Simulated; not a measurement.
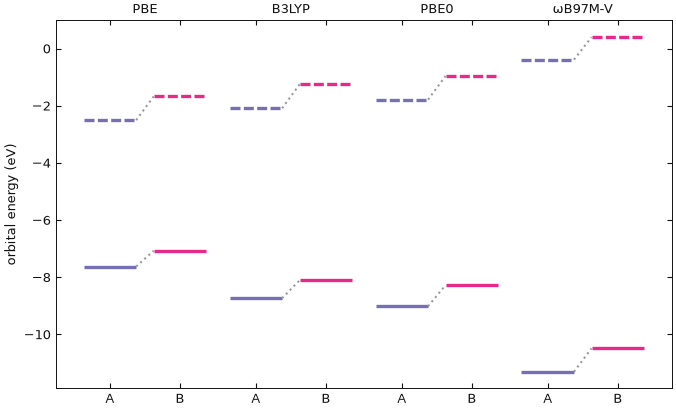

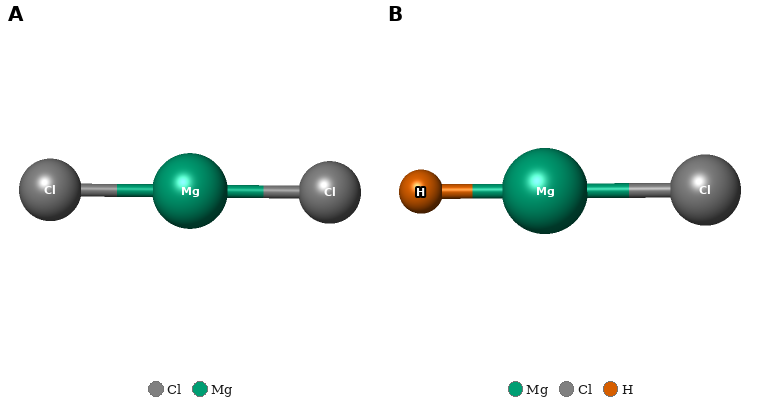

One change: A, MgCl₂ (SMILES [Cl][Mg][Cl]), becomes B, MgHCl (SMILES [MgH][Cl]). Cl on Mg is replaced by H. HOMO (solid) and LUMO (dashed) computed in def2-TZVPP at PBE0-D4/def2-TZVP geometries, both minima by their frequencies, gas phase. Empty levels above zero depend strongly on the basis.

### What does the change do to HOMO and LUMO?

PBE: the HOMO rises by 0.55 eV, the LUMO rises by 0.83 eV, and the separation goes from 5.12 to 5.40 eV. B3LYP: the HOMO rises by 0.63 eV, the LUMO rises by 0.84 eV, and the separation goes from 6.64 to 6.86 eV. PBE0: the HOMO rises by 0.74 eV, the LUMO rises by 0.83 eV, and the separation goes from 7.23 to 7.32 eV. ωB97M-V: the HOMO rises by 0.82 eV, the LUMO rises by 0.79 eV, and the separation goes from 10.92 to 10.89 eV.

### Do the functionals agree on the effect?

They agree on the direction for both levels; the HOMO shift lies between 0.55 and 0.82 eV and the LUMO shift between 0.79 and 0.84 eV, while the separations themselves differ by up to 5.8 eV between functionals.
